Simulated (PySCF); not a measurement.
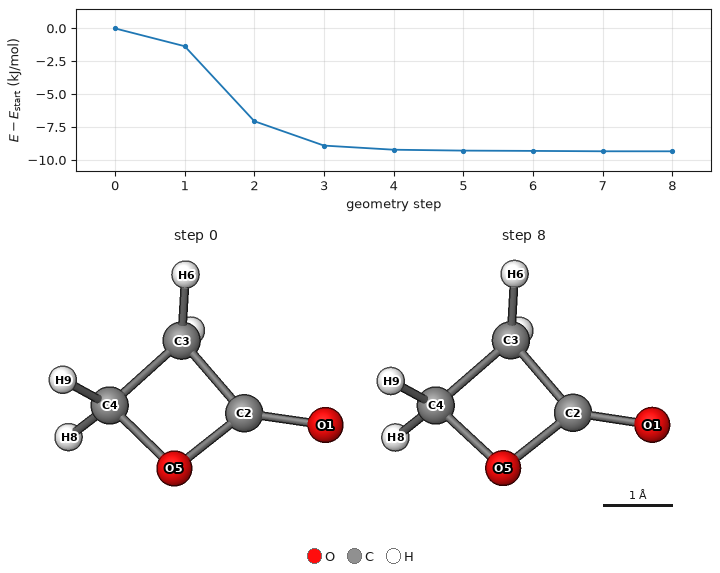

First and last geometry of a relaxation of C₃H₄O₂, with the history of the run. A ball-and-stick model, seen at a tilt.

The start comes from GFN2-xTB. Its atoms were then displaced at random by about 0.01 Å.

Level of theory: PBE0-D3(BJ)/def2-SVP geometry optimisation, gas phase (PySCF 2.14.0, density-fitted response routines). 

Read the history and describe the run.

Answer. It converged. The atom that moves furthest after the best rigid fit is a C atom (0.028 Å). Largest moves by element: C 0.028 Å, H 0.019 Å, O 0.019 Å. Some distances before and after: C–C 1.492 → 1.528 Å, C–O 1.215 → 1.185 Å, C–H 1.127 → 1.099 Å, C–O 1.422 → 1.446 Å. Among the angles between lasting bonds that change: C–C–O 93.0° → 90.6°. Over 8 geometry steps the energy falls by 9.33 kJ/mol.

| step | E − E(0), kJ/mol |
| --- | --- |
| 0 | 0.00 |
| 1 | -1.35 |
| 2 | -7.04 |
| 3 | -8.90 |
| 4 | -9.21 |
| 5 | -9.28 |
| 6 | -9.30 |
| 7 | -9.33 |
| 8 | -9.33 |

Run time: the PBE0-D3(BJ)/def2-SVP geometry optimisation behind this (9 atoms in its input) needed 20 s of wall time on one thread of Arm Neoverse V1, with a peak memory of 0.38 GiB. The host was shared, so the time is rough.
